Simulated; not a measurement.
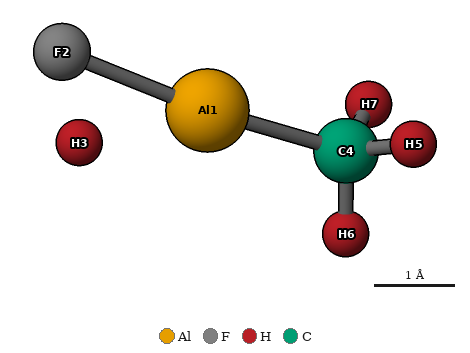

**Figure 1.** The input geometry (ball-and-stick view, seen at a tilt; atoms are numbered from 1 in the order of the input). Sticks mark near contacts. Bond lengths as drawn: Al–C 2.02 Å, Al–F 2.12 Å and C–H 1.10 Å.

# CH4AlF: geometry relaxation

- system: CH4AlF
- method: UKS r2SCAN-D4/def2-SVP

The input holds or restrains some coordinates. It belongs to a series of runs on one base structure; here: pulled along the bonds that form and break, towards end B. Figures and captions count atoms from 1; the log counts them from 0 in places.

## Input file
```yaml
crystal:
  periodic: [false, false, false]
  atoms:
    - { symbol: Al, position_ang: [-0.3928, -0.6425, -0.255] }
    - { symbol: F, position_ang: [-1.4562, -2.3007, -1.0351] }
    - { symbol: H, position_ang: [-0.2911, -2.2832, -1.387] }
    - { symbol: C, position_ang: [0.394, 1.0429, 0.5442] }
    - { symbol: H, position_ang: [0.9551, 0.8426, 1.4668] }
    - { symbol: H, position_ang: [1.1173, 1.5062, -0.1375] }
    - { symbol: H, position_ang: [-0.3264, 1.8348, 0.8037] }
magnetization:
  spin_polarized: true
basis:
  gaussian: { orbitals: def2-SVP }
hamiltonian:
  xc: r2scan
  dispersion: d4
relax:
  f_tol: 0.15
  max_steps: 25
  restrain:
    - { distance: [2, 1], at: 0.88, k: 30.0 }
    - { distance: [0, 1], at: 3.08, k: 30.0 }
    - { distance: [0, 2], at: 2.82, k: 30.0 }
output:
  orbitals: {}
```

Run as:
```bash
dft run input.yaml --threads 2 --pin off --max-ram 3072MiB --backend cpu --events-out ev --progress --plain --runs-dir out
```

## Output
```
The last accepted step is kept in [file] (removed where the run ends without a failure and the disk answers)
Engine: dft, aarch64-unknown-linux-gnu
Functional definition: r2SCAN
  parameter k0 = 0.174
  parameter k1 = 0.065
  parameter a1 = 4.9479
  exchange = r2scan_x(k0 = k0, k1 = k1, a1 = a1)
  correlation = r2scan_c
731 factors; their error is unknown
mean field evaluation 1: about -10397.6329 eV, gradient 4.2e1 eV
mean field evaluation 2: about -10374.1517 eV, gradient 7.5e1 eV
mean field evaluation 4: about -10405.2751 eV, gradient 1.1e1 eV
mean field evaluation 8: about -10405.7884 eV, gradient 1.4e-1 eV
mean field evaluation 16: about -10405.7524 eV, gradient 2.8e-5 eV
mean field evaluation 32: about -10404.5973 eV, gradient 1.8e0 eV
mean field -10405.75244552 eV, -382.4043491004 hartree, gradient 8.0e-6 eV, S^2 0.000000; 3 other end points of the search recorded, 0 dependent functions left out
the calculation of the forces begins
reference -10405.75246037 eV, -382.4043496461 hartree; 16, 16 occupied and 50, 50 virtual orbitals, 731 factors
relax step   1: F+E_penalty+E_count = -10405.77208021 eV  Δ(F+E_penalty+E_count) = +0.000e0 eV  max|allowed force component| = 1.401e0 eV/Å  E_restraint = 25.75316836 eV  max|allowed force component, restraints' pulls added| = 4.226e1 eV/Å  Δτ_max = 0.0000 Å  (84 SCF iters, accepted)
  distance H 2 - F 1 = 1.2172 Å
  distance Al 0 - F 1 = 2.1187 Å
  distance Al 0 - H 2 = 1.9959 Å
these checks for a lower state are left out or cut short: starts, cluster_reference, orbital_swaps, neighbouring_geometries, increment
731 factors; their error is unknown
mean field evaluation 64: about -10405.6195 eV, gradient 3.1e-9 eV
mean field -10405.61948382 eV, -382.3994628480 hartree, gradient 3.1e-9 eV, S^2 0.002365; 1 other end points of the search recorded, 0 dependent functions left out
[... from here on the field's lines of each further geometry are left out, up to the last ...]
relax step   2: F+E_penalty+E_count = -10405.64168096 eV  Δ(F+E_penalty+E_count) = +1.304e-1 eV  max|allowed force component| = 3.549e0 eV/Å  E_restraint = 12.46409029 eV  max|allowed force component, restraints' pulls added| = 2.752e1 eV/Å  Δτ_max = 0.1951 Å  (172 SCF iters, accepted)
relax step   3: F+E_penalty+E_count = -10405.61967993 eV  Δ(F+E_penalty+E_count) = +2.200e-2 eV  max|allowed force component| = 4.119e0 eV/Å  E_restraint = 7.31964476 eV  max|allowed force component, restraints' pulls added| = 1.905e1 eV/Å  Δτ_max = 0.0975 Å  (128 SCF iters, accepted)
relax step   4: F+E_penalty+E_count = -10405.80656379 eV  Δ(F+E_penalty+E_count) = -1.869e-1 eV  max|allowed force component| = 5.550e0 eV/Å  E_restraint = 1.77145775 eV  max|allowed force component, restraints' pulls added| = 7.012e0 eV/Å  Δτ_max = 0.1460 Å  (52 SCF iters, accepted)
relax step   5: F+E_penalty+E_count = -10406.33188675 eV  Δ(F+E_penalty+E_count) = -5.253e-1 eV  max|allowed force component| = 3.289e0 eV/Å  E_restraint = 0.07784676 eV  max|allowed force component, restraints' pulls added| = 2.313e0 eV/Å  Δτ_max = 0.1958 Å  (50 SCF iters, accepted)
relax step   6: F+E_penalty+E_count = -10406.86079995 eV  Δ(F+E_penalty+E_count) = -5.289e-1 eV  max|allowed force component| = 1.283e0 eV/Å  E_restraint = 0.09608770 eV  max|allowed force component, restraints' pulls added| = 3.644e0 eV/Å  Δτ_max = 0.1902 Å  (50 SCF iters, accepted)
relax step   7: F+E_penalty+E_count = -10406.96036519 eV  Δ(F+E_penalty+E_count) = -9.957e-2 eV  max|allowed force component| = 2.708e-1 eV/Å  E_restraint = 0.04847686 eV  max|allowed force component, restraints' pulls added| = 1.629e0 eV/Å  Δτ_max = 0.2000 Å  (38 SCF iters, accepted)
relax step   8: F+E_penalty+E_count = -10406.99108267 eV  Δ(F+E_penalty+E_count) = -3.072e-2 eV  max|allowed force component| = 1.079e0 eV/Å  E_restraint = 0.02183560 eV  max|allowed force component, restraints' pulls added| = 2.263e-1 eV/Å  Δτ_max = 0.2000 Å  (39 SCF iters, accepted)
relax step   9: F+E_penalty+E_count = -10407.02513119 eV  Δ(F+E_penalty+E_count) = -3.405e-2 eV  max|allowed force component| = 1.102e0 eV/Å  E_restraint = 0.01978969 eV  max|allowed force component, restraints' pulls added| = 2.467e-1 eV/Å  Δτ_max = 0.2000 Å  (37 SCF iters, accepted)
relax step  10: F+E_penalty+E_count = -10407.03686457 eV  Δ(F+E_penalty+E_count) = -1.173e-2 eV  max|allowed force component| = 1.142e0 eV/Å  E_restraint = 0.01787663 eV  max|allowed force component, restraints' pulls added| = 1.058e-1 eV/Å  Δτ_max = 0.0560 Å  (36 SCF iters, accepted)
relax step  11: F+E_penalty+E_count = -10407.06773118 eV  Δ(F+E_penalty+E_count) = -3.087e-2 eV  max|allowed force component| = 9.045e-1 eV/Å  E_restraint = 0.03341510 eV  max|allowed force component, restraints' pulls added| = 7.554e-1 eV/Å  Δτ_max = 0.1943 Å  (36 SCF iters, accepted)
relax step  12: F+E_penalty+E_count = -10407.08591514 eV  Δ(F+E_penalty+E_count) = -1.818e-2 eV  max|allowed force component| = 1.003e0 eV/Å  E_restraint = 0.01852612 eV  max|allowed force component, restraints' pulls added| = 2.714e-1 eV/Å  Δτ_max = 0.1249 Å  (35 SCF iters, accepted)
relax step  13: F+E_penalty+E_count = -10407.09622035 eV  Δ(F+E_penalty+E_count) = -1.031e-2 eV  max|allowed force component| = 9.655e-1 eV/Å  E_restraint = 0.01733095 eV  max|allowed force component, restraints' pulls added| = 1.018e-1 eV/Å  Δτ_max = 0.0761 Å  (36 SCF iters, accepted)
relax step  14: F+E_penalty+E_count = -10407.11486000 eV  Δ(F+E_penalty+E_count) = -1.864e-2 eV  max|allowed force component| = 5.156e-1 eV/Å  E_restraint = 0.03576417 eV  max|allowed force component, restraints' pulls added| = 1.095e0 eV/Å  Δτ_max = 0.1999 Å  (36 SCF iters, accepted)
the calculation of the forces begins
reference -10407.09775196 eV, -382.4537882003 hartree; 16, 16 occupied and 50, 50 virtual orbitals, 731 factors
relax step  15: F+E_penalty+E_count = -10407.11989607 eV  Δ(F+E_penalty+E_count) = -5.036e-3 eV  max|allowed force component| = 8.833e-1 eV/Å  E_restraint = 0.01725278 eV  max|allowed force component, restraints' pulls added| = 5.135e-2 eV/Å  Δτ_max = 0.0401 Å  (36 SCF iters, accepted)
  distance H 2 - F 1 = 0.9139 Å
  distance Al 0 - F 1 = 3.0793 Å
  distance Al 0 - H 2 = 2.8190 Å
731 factors; their error is unknown
mean field evaluation 192: about -10407.1344 eV, gradient 1.4e-1 eV
```

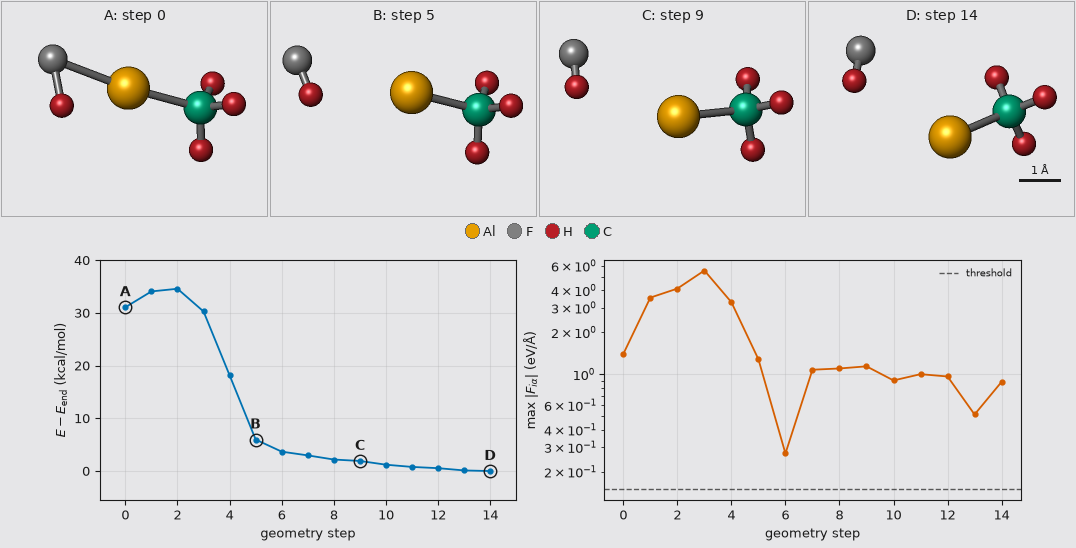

**Figure 2.** Frames of the restrained relaxation (ball-and-stick view, seen at a tilt) above the curves, on which the letters mark them (the first geometry is step 0 here and step 1 in the log).

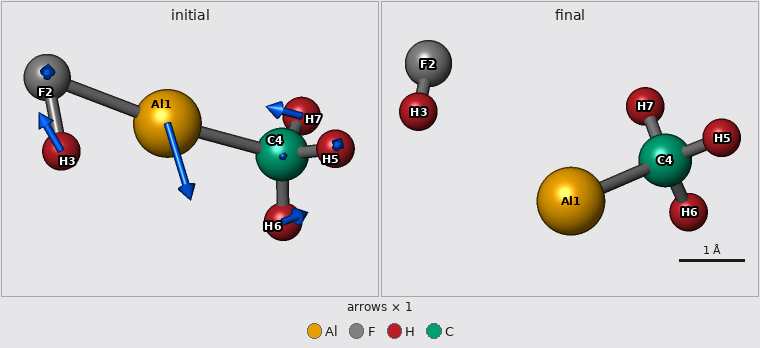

**Figure 3.** Before (left) and after (right) the restrained relaxation, at one scale (ball-and-stick view, seen at a tilt). The blue arrows give the displacements, at true length. Over 14 geometry steps the energy falls by 31.1 kcal/mol. Largest force component: 1.4 eV/Å at the start, 0.88 eV/Å at the end. The atom that moves furthest after the best rigid fit is Al1 (1.32 Å). By element the largest moves are Al 1.32 Å, H 0.71 Å, F 0.29 Å, C 0.11 Å. Among the contacts that change: Al1–F2 2.119 → 3.079 Å, F2–H3 1.217 → 0.914 Å, Al1–C4 2.024 → 1.989 Å, C4–H5 1.098 → 1.107 Å. New bonds form: F2–H3 (1.22 → 0.91 Å). Among the angles that change: Al1–C4–H7 115.9° → 112.7°. (Atoms are counted from 1 in the order of the input.)

```
mean field -10407.09773841 eV, -382.4537877023 hartree, gradient 8.2e-6 eV, S^2 0.000000; 3 other end points of the search recorded, 0 dependent functions left out
the calculation of the forces begins
reference -10407.09775196 eV, -382.4537882003 hartree; 16, 16 occupied and 50, 50 virtual orbitals, 731 factors
Total energy: -10407.11990962 eV, -382.4546024793 hartree
Atom 0 at     0.923861    -0.567456    -0.479695 Å, force    -0.065018    -0.026590    -0.004801 eV/Å
Atom 1 at    -1.636636    -2.190958    -1.018481 Å, force    -0.800887     0.474316     0.397447 eV/Å
Atom 2 at    -0.869278    -2.561421    -1.348809 Å, force     0.883294    -0.387998    -0.359818 eV/Å
Atom 3 at     0.464087     1.071490     0.549260 Å, force    -0.016188    -0.028463    -0.025943 eV/Å
Atom 4 at     0.735715     0.977676     1.618748 Å, force    -0.002733    -0.005326    -0.007692 eV/Å
Atom 5 at     0.998429     1.962051     0.164641 Å, force     0.002175    -0.014095     0.001562 eV/Å
Atom 6 at    -0.616278     1.308718     0.514436 Å, force    -0.000642    -0.011845    -0.000755 eV/Å
Dipole moment:     0.165062     0.061095     0.011106 e Å
```

## Trajectory as extended XYZ (Å, eV, eV/Å), 15 frames, from step=1 to step=15
```
7
Properties=species:S:1:pos:R:3:forces:R:3 step=1 energy=-10405.77208
Al   -0.3928   -0.6425   -0.2550    1.4010  -0.6377  -0.8262
F    -1.4562   -2.3007   -1.0351    0.5784   0.1097  -0.1692
H    -0.2911   -2.2832   -1.3870   -1.1381   0.7029   0.8681
C     0.3940    1.0429    0.5442   -0.9266   0.0554   0.2901
H     0.9551    0.8426    1.4668    0.0716  -0.2877   0.2678
H     1.1173    1.5062   -0.1375    0.1247  -0.1167  -0.4931
H    -0.3264    1.8348    0.8037   -0.1109   0.1740   0.0625
7
Properties=species:S:1:pos:R:3:forces:R:3 step=2 energy=-10405.64168
Al   -0.3370   -0.4801   -0.1624    0.1838  -2.0394  -1.2624
F    -1.4631   -2.3924   -1.0949    2.9167  -0.5011  -1.2932
H    -0.3427   -2.3720   -1.4301   -3.5492   0.4953   1.4689
C     0.3966    1.0591    0.5534    0.2910   1.6650   0.9012
H     0.9561    0.8412    1.4697    0.1736  -0.1259   0.3743
H     1.1183    1.5059   -0.1407    0.1818   0.0641  -0.3507
H    -0.3283    1.8384    0.8051   -0.1977   0.4420   0.1619
7
Properties=species:S:1:pos:R:3:forces:R:3 step=3 energy=-10405.61968
Al   -0.3086   -0.3993   -0.1157   -0.7971  -3.4568  -1.8048
F    -1.4583   -2.4493   -1.1347    3.5343  -0.5712  -1.5236
H    -0.3831   -2.4162   -1.4471   -4.1190   0.2921   1.5055
C     0.4024    1.0753    0.5615    1.1255   2.9616   1.4320
H     0.9574    0.8411    1.4722    0.2606  -0.0442   0.4816
H     1.1196    1.5069   -0.1424    0.2635   0.1932  -0.3208
H    -0.3295    1.8417    0.8064   -0.2677   0.6254   0.2301
7
Properties=species:S:1:pos:R:3:forces:R:3 step=4 energy=-10405.80656
Al   -0.2733   -0.2874   -0.0458   -2.2596  -5.5501  -2.5756
F    -1.4227   -2.5611   -1.2215    1.2553  -0.5342  -0.7820
H    -0.4878   -2.4935   -1.4664   -1.6834   0.0816   0.6039
C     0.4249    1.1250    0.5848    2.1673   4.5039   2.0208
H     0.9647    0.8446    1.4831    0.4264   0.1090   0.6873
H     1.1274    1.5154   -0.1464    0.4523   0.4502  -0.3061
H    -0.3333    1.8571    0.8122   -0.3582   0.9395   0.3516
7
Properties=species:S:1:pos:R:3:forces:R:3 step=5 energy=-10406.33189
Al   -0.2830   -0.2672   -0.0084   -1.3411  -3.2887  -1.4825
F    -1.4401   -2.7239   -1.3290   -2.1373  -0.7459   0.1169
H    -0.5698   -2.5959   -1.5090    1.8530   0.4375  -0.2411
C     0.4666    1.2160    0.6276    0.9759   1.9686   0.8288
H     0.9952    0.8842    1.5216    0.3679   0.3125   0.5272
H     1.1571    1.5619   -0.1431    0.3697   0.4947  -0.0791
H    -0.3261    1.9250    0.8404   -0.0881   0.8213   0.3299
7
Properties=species:S:1:pos:R:3:forces:R:3 step=6 energy=-10406.86080
Al   -0.1850   -0.3912   -0.0711    0.1062  -0.5760  -0.3097
F    -1.5690   -2.8258   -1.4247    1.0450  -0.2242  -0.3677
H    -0.6254   -2.7509   -1.5422   -1.2826   0.0768   0.3154
C     0.4836    1.2716    0.6565   -0.0161  -0.0472  -0.0068
H     1.0324    1.0134    1.5795    0.0506   0.2394   0.1191
H     1.1917    1.7045   -0.0734    0.0095   0.1932   0.1002
H    -0.3285    1.9785    0.8756    0.0875   0.3380   0.1494
7
Properties=species:S:1:pos:R:3:forces:R:3 step=7 energy=-10406.96037
Al   -0.0361   -0.4276   -0.1995    0.2063  -0.0964  -0.1262
F    -1.5948   -2.8409   -1.3854   -0.2356  -0.2708  -0.1403
H    -0.6823   -2.8057   -1.5558    0.0303   0.1740   0.1245
C     0.4486    1.2762    0.6585   -0.0815   0.0848   0.0398
H     0.9908    1.0121    1.5886    0.0208   0.1068   0.0396
H     1.1895    1.7517   -0.0177   -0.0124   0.0521   0.0684
H    -0.3159    2.0343    0.9115    0.0722  -0.0505  -0.0057
7
Properties=species:S:1:pos:R:3:forces:R:3 step=8 energy=-10406.99108
Al    0.1468   -0.4781   -0.2629    0.2110  -0.0119  -0.0159
F    -1.6319   -2.7573   -1.3686   -1.0794  -0.1348   0.0702
H    -0.7360   -2.8271   -1.5387    0.9066   0.0901  -0.0716
C     0.4450    1.2454    0.6653    0.1668   0.1093   0.0987
H     0.9913    1.0829    1.6214   -0.1165  -0.0019  -0.1064
H     1.1645    1.7846    0.0088   -0.0601   0.0087   0.0382
H    -0.3798    1.9497    0.8747   -0.0282  -0.0595  -0.0132
7
Properties=species:S:1:pos:R:3:forces:R:3 step=9 energy=-10407.02513
Al    0.3326   -0.5079   -0.3305    0.1664   0.0323   0.0040
F    -1.6571   -2.6728   -1.2922   -1.1019   0.0144   0.2024
H    -0.7841   -2.8035   -1.5280    0.9801  -0.0082  -0.1765
C     0.4529    1.2193    0.6480    0.0988   0.1944   0.0496
H     0.9461    1.0847    1.6372   -0.1190  -0.0083  -0.1345
H     1.1630    1.8412    0.0502   -0.1644  -0.0721   0.1062
H    -0.4536    1.8391    0.8153    0.1399  -0.1526  -0.0513
7
Properties=species:S:1:pos:R:3:forces:R:3 step=10 energy=-10407.03687
Al    0.3839   -0.5148   -0.3483    0.1632   0.0304  -0.0023
F    -1.6609   -2.6397   -1.2709   -1.1415   0.0647   0.2367
H    -0.7945   -2.7915   -1.5151    1.0314  -0.0470  -0.2064
C     0.4591    1.2115    0.6390    0.0611   0.0713   0.0305
H     0.9281    1.0768    1.6377   -0.0819  -0.0029  -0.0886
H     1.1558    1.8653    0.0679   -0.0832  -0.0334   0.0512
H    -0.4715    1.7925    0.7899    0.0511  -0.0831  -0.0212
7
Properties=species:S:1:pos:R:3:forces:R:3 step=11 energy=-10407.06773
Al    0.5676   -0.5391   -0.4067    0.0632   0.1546   0.0844
F    -1.6754   -2.5316   -1.2093   -0.9045   0.1927   0.2571
H    -0.8316   -2.7632   -1.4782    0.8644  -0.1291  -0.2135
C     0.4633    1.1830    0.6170   -0.0124   0.0185  -0.0917
H     0.8775    1.0626    1.6392   -0.0338  -0.0257  -0.0398
H     1.1278    1.9192    0.1087   -0.1255  -0.0882   0.0643
H    -0.5293    1.6691    0.7295    0.1485  -0.1229  -0.0608
7
Properties=species:S:1:pos:R:3:forces:R:3 step=12 energy=-10407.08591
Al    0.6559   -0.5461   -0.4223    0.0708  -0.0147  -0.0197
F    -1.6685   -2.4450   -1.1596   -1.0029   0.2922   0.3305
H    -0.8420   -2.7087   -1.4452    0.9851  -0.2171  -0.2834
C     0.4705    1.1530    0.5968   -0.0218   0.0012   0.0168
H     0.8420    1.0438    1.6354   -0.0170  -0.0174  -0.0229
H     1.0962    1.9392    0.1282   -0.0104  -0.0121  -0.0061
H    -0.5541    1.5639    0.6668   -0.0038  -0.0323  -0.0152
7
Properties=species:S:1:pos:R:3:forces:R:3 step=13 energy=-10407.09622
Al    0.7201   -0.5549   -0.4345    0.0455  -0.0045  -0.0095
F    -1.6628   -2.3857   -1.1309   -0.9609   0.3420   0.3443
H    -0.8476   -2.6771   -1.4229    0.9655  -0.2593  -0.2967
C     0.4707    1.1367    0.5869   -0.0287  -0.0531  -0.0194
H     0.8181    1.0318    1.6336   -0.0101  -0.0057  -0.0128
H     1.0747    1.9496    0.1371   -0.0114  -0.0072   0.0015
H    -0.5733    1.4996    0.6308    0.0002  -0.0122  -0.0073
7
Properties=species:S:1:pos:R:3:forces:R:3 step=14 energy=-10407.11486
Al    0.9151   -0.5760   -0.4731   -0.1183   0.1368   0.0959
F    -1.6490   -2.2238   -1.0379   -0.4315   0.2889   0.2354
H    -0.8721   -2.5891   -1.3711    0.5156  -0.1989  -0.1951
C     0.4657    1.0857    0.5577   -0.1889   0.0394  -0.1011
H     0.7507    0.9989    1.6270   -0.0332  -0.0168  -0.0800
H     1.0154    1.9709    0.1615   -0.1558  -0.1749   0.0602
H    -0.6259    1.3335    0.5360    0.4121  -0.0744  -0.0153
7
Properties=species:S:1:pos:R:3:forces:R:3 step=15 energy=-10407.11990
Al    0.9239   -0.5675   -0.4797   -0.0650  -0.0266  -0.0048
F    -1.6366   -2.1910   -1.0185   -0.8009   0.4743   0.3974
H    -0.8693   -2.5614   -1.3488    0.8833  -0.3880  -0.3598
C     0.4641    1.0715    0.5493   -0.0162  -0.0285  -0.0259
H     0.7357    0.9777    1.6187   -0.0027  -0.0053  -0.0077
H     0.9984    1.9621    0.1646    0.0022  -0.0141   0.0016
H    -0.6163    1.3087    0.5144   -0.0006  -0.0118  -0.0008
```

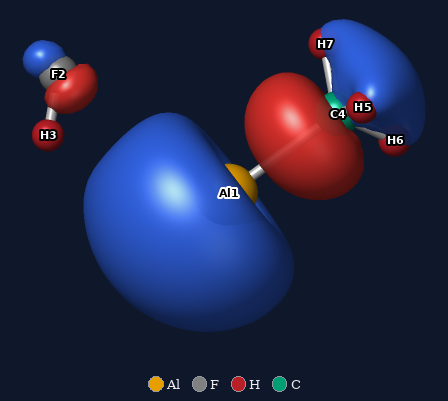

**Figure 4.** The HOMO (β) at ±0.1 Å⁻³ᐟ² (blue and red are the two phases), seen face on. By Hirshfeld shares it lies mainly on Al1 (70 %) and C4 (20 %). Its energy is −4.90 eV.

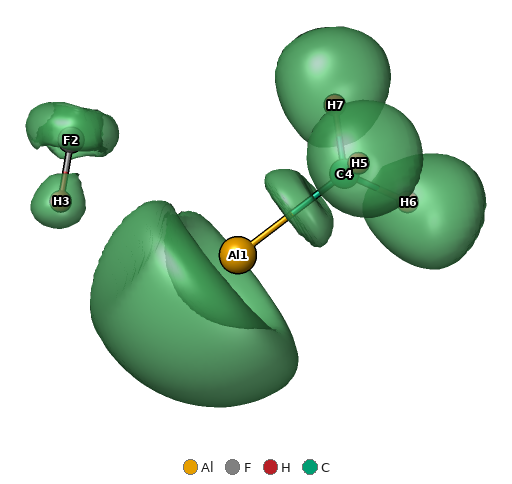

**Figure 5.** Isosurface of the ELF at 0.85 (green), seen at a tilt. Core shells and regions of very low density are left out. Along the contacts the grid gives the following. Al1···H3 (2.82 Å): the ELF is only about 0.05 between them (a non-bonded, intermolecular contact).

## Summary

```json
{"quantity": "outcome", "value": "converged under the restraints of the input"}
{"quantity": "total energy", "value": "−10407.1199 eV"}
{"quantity": "mean-field energy", "value": "−10407.0978 eV"}
{"quantity": "largest force (length of the vector) at the end, held atoms and coordinates included", "value": "1.030 eV/Å"}
{"quantity": "hardware", "value": "2 threads of Arm Neoverse V2, 24 GiB of memory available, shared host"}
{"quantity": "wall time", "value": "53 s (CPU time 1.7 min)"}
{"quantity": "peak memory", "value": "0.2 GiB"}
```
